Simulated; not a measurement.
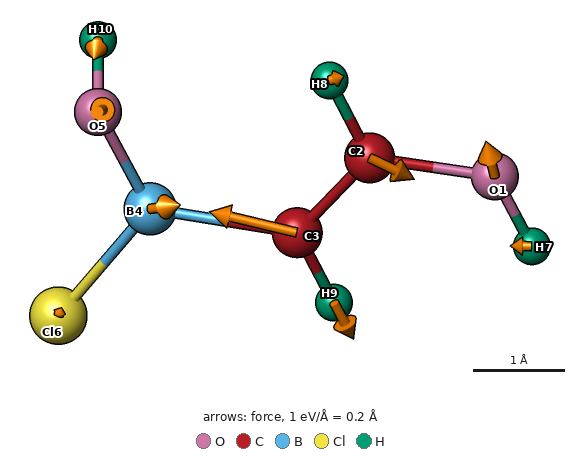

Starting geometry of C2H4BClO2 (coarse preliminary run) with the computed forces as orange arrows. Style: ball-and-stick. Shown at a tilt.

The start comes from a force field.

Computed with RKS PBE-D4/def2-SVP.

Input file:
```yaml
crystal:
  periodic: [false, false, false]
  atoms:
    - {symbol: O, position_ang: [-1.781200, -1.292800, 1.081600]}
    - {symbol: C, position_ang: [-0.907300, -0.270600, 0.717300]}
    - {symbol: C, position_ang: [-0.155900, -0.413900, -0.367400]}
    - {symbol: B, position_ang: [1.001900, 0.680600, -0.777200]}
    - {symbol: O, position_ang: [1.086800, 1.892800, -0.017400]}
    - {symbol: Cl, position_ang: [1.966700, 0.415800, -2.273700]}
    - {symbol: H, position_ang: [-1.913600, -2.095600, 0.532400]}
    - {symbol: H, position_ang: [-0.793700, 0.635700, 1.330100]}
    - {symbol: H, position_ang: [-0.201900, -1.290100, -0.919900]}
    - {symbol: H, position_ang: [1.781200, 1.687000, 0.697100]}
basis:
  gaussian: {orbitals: def2-SVP}
hamiltonian: {xc: pbe, dispersion: d4}
relax: {f_tol: 0.03, max_steps: 200}
```

Launched with:
```bash
dft run in.yaml --threads 4 --pin off --events-out ev --progress --plain --max-ram 10444MiB
```

What follows when this structure is relaxed?

It isn't relaxed: the largest force vector, on C3, is 5.03 eV/Å. The final displacements follow the starting forces only in part (cosine between the two patterns 0.34). The largest move after the best rigid fit is that of H10, 0.89 Å. Largest moves by element: H 0.89 Å, O 0.40 Å, Cl 0.25 Å, B 0.21 Å, C 0.14 Å. Some distances before and after: C3–B4 1.645 → 1.536 Å, C3–H9 1.037 → 1.105 Å, B4–O5 1.433 → 1.366 Å, O1–C2 1.393 → 1.346 Å. Among the angles between lasting bonds that change: C2–O1–H7 122.6° → 108.5°, O1–C2–H8 121.6° → 110.9°, O1–C2–C3 119.3° → 127.4°. Among other motions, groups turn about B4–O5 by about 90°. The energy falls by 120.0 kJ/mol in 9 geometry steps. The largest force component goes from 3.6 to 0.014 eV/Å.

Run time: a run of the calculation behind this (10 atoms in its input) took 13 s of wall time on 4 threads of Arm Neoverse V2. The host was shared, so the time is rough. The program was a development build.
